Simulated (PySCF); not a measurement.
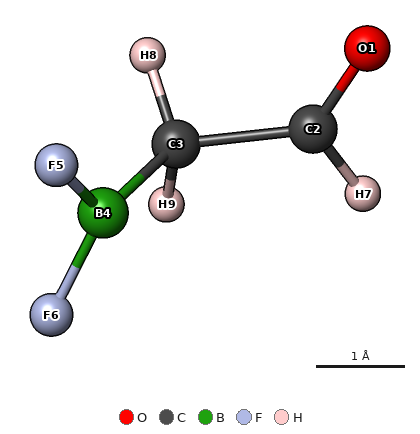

Fig. 1: The structure (ball-and-stick view, seen at a tilt; atoms are numbered from 1 in the order of the input). Bond lengths as drawn: B–C 1.62 Å, B–F 1.32 to 1.36 Å, C–C 1.58 Å, C–H 1.09 to 1.15 Å and C–O 1.23 Å.

# NMR shielding calculation of C2H3BF2O

System: C2H3BF2O, SMILES O=CCB(F)F.
Method: GIAO PBE0/pcSseg-1 NMR shielding, non-relativistic, gas phase (PySCF 2.14.0).

The geometry comes from this level: GFN2-xTB, MD frame at 250 fs, 400 K. It belongs to a series of runs on one base structure; here: MD frame at 250 fs, 400 K. Figures and captions count atoms from 1; the log counts them from 0 in places.

**The program's output**
```
coarse grid: 8376 points
cycle   1  E = -377.2111483972  dE =  5.905e-01  |g| = 9.758e-01  |ddm| = 2.559e+00
cycle   2  E = -376.5915793508  dE =  6.196e-01  |g| = 2.045e+00  |ddm| = 2.172e+00
cycle   3  E = -377.3784791914  dE = -7.869e-01  |g| = 2.579e-01  |ddm| = 1.760e+00
cycle   4  E = -377.3898417688  dE = -1.136e-02  |g| = 8.895e-02  |ddm| = 1.924e-01
cycle   5  E = -377.3910165273  dE = -1.175e-03  |g| = 1.958e-02  |ddm| = 5.095e-02
cycle   6  E = -377.3910926035  dE = -7.608e-05  |g| = 6.690e-03  |ddm| = 1.499e-02
cycle   7  E = -377.3911012808  dE = -8.677e-06  |g| = 1.572e-03  |ddm| = 4.633e-03
final grid: 84160 points
cycle   8  E = -377.4433720341  dE = -1.910e-05  |g| = 1.277e-02  |ddm| = 1.618e-02
cycle   9  E = -377.4432665515  dE =  1.055e-04  |g| = 2.688e-02  |ddm| = 2.367e-02
cycle  10  E = -377.4434013823  dE = -1.348e-04  |g| = 1.658e-03  |ddm| = 1.688e-02
cycle  11  E = -377.4434018540  dE = -4.717e-07  |g| = 2.553e-04  |ddm| = 9.817e-04
cycle  12  E = -377.4434018639  dE = -9.906e-09  |g| = 9.341e-05  |ddm| = 1.879e-04
cycle  13  E = -377.4434018656  dE = -1.633e-09  |g| = 2.297e-05  |ddm| = 7.019e-05
cycle  14  E = -377.4434018657  dE = -1.048e-10  |g| = 5.810e-06  |ddm| = 1.748e-05
```

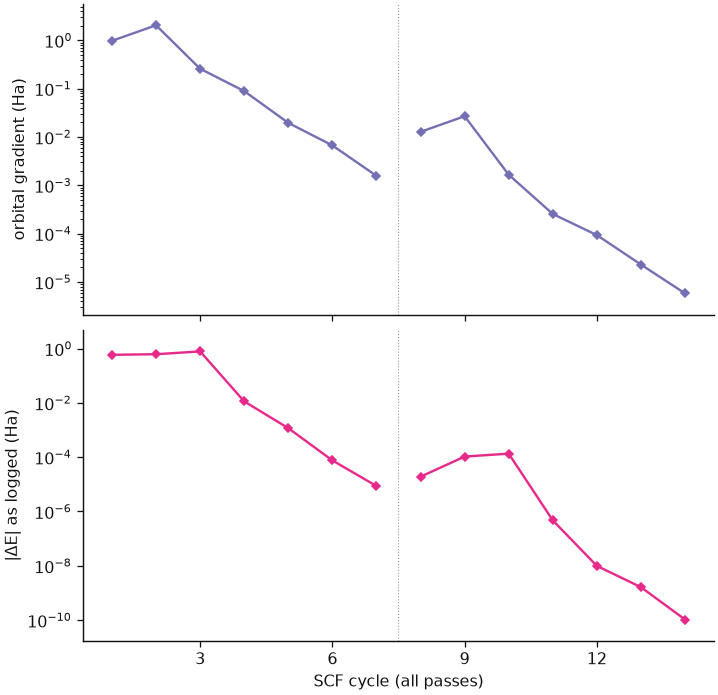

Fig. 2: Convergence of the self-consistent field: orbital gradient and size of the energy change against the SCF cycle. The dotted line marks the change from a coarse to the final integration grid. The first 7 cycles use a coarse grid, the final grid takes over at cycle 8, and the field converges after 14 cycles in all.

```
converged SCF energy = -377.4434018657

GIAO shielding tensors (ppm)
atom      isotropic    diamagn.    paramagn.     s11        s22        s33       span
  0 O     -450.590     398.644    -849.234  -1140.306   -538.904    327.438   1467.744
  1 C      -25.803     245.470    -271.272   -124.984    -41.257     88.833    213.816
  2 C      134.516     256.837    -122.321     93.096    138.168    172.283     79.187
  3 B       73.858     190.483    -116.625     59.614     78.768     83.191     23.577
  4 F      225.372     467.654    -242.282     37.494    275.866    362.755    325.261
  5 F      203.155     467.924    -264.769     13.016    281.068    315.380    302.364
  6 H       20.726      26.449      -5.723     18.437     19.548     24.194      5.757
  7 H       28.425      30.387      -1.962     26.570     27.127     31.579      5.009
  8 H       27.091      29.586      -2.495     24.515     26.794     29.964      5.449
```

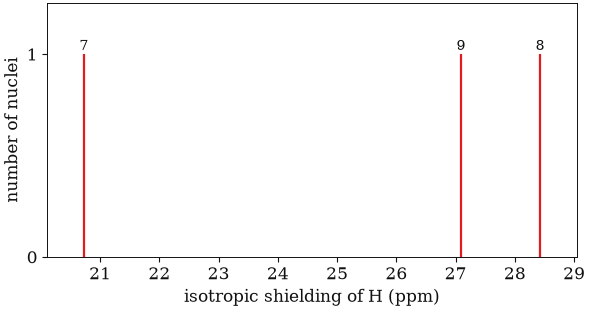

Fig. 3: Isotropic shieldings of the hydrogen nuclei in this fixed geometry, labelled by atom number; shielding grows to the right, so chemical shift grows to the left. The least shielded is H7 (20.7 ppm), the most shielded H8 (28.4 ppm).

This output came from the following input.

**The input**
```
{"job": {"kind": "nmr", "xc": "PBE0", "basis": "pcSseg-1", "pop": false}, "charge": 0, "multiplicity": 1}
O     -2.081100     0.565200     0.345700
C     -1.386300    -0.370300    -0.055000
C      0.068200    -0.778800     0.401500
B      1.344700    -0.158800    -0.372900
F      1.955000     0.970600    -0.072700
F      2.112600    -1.068100    -1.040900
H     -1.875900    -1.209100    -0.670200
H      0.022600    -0.647300     1.486600
H      0.133500    -1.899600     0.150000
```

The first line tells a small driver script what to run in PySCF; the rest is the geometry in Å.

Command:
```bash
OMP_NUM_THREADS=1 python <driver script> task.json out
```

**Key numbers**

```tsv
quantity	value
outcome	converged
total energy	−377.443402 hartree
HOMO	−7.86 eV
LUMO	−1.53 eV
dipole moment	2.06 D
isotropic shielding, O	−450.6 ppm
isotropic shielding, C	−25.8 to 134.5 ppm
isotropic shielding, B	73.9 ppm
isotropic shielding, F	203.2 to 225.4 ppm
isotropic shielding, H	20.7 to 28.4 ppm
hardware	1 CPU thread, shared host
wall time	19 s
peak memory	0.52 GiB
```

Hardware: one thread of Intel Xeon at 2.5 GHz. The machine was shared with other jobs.
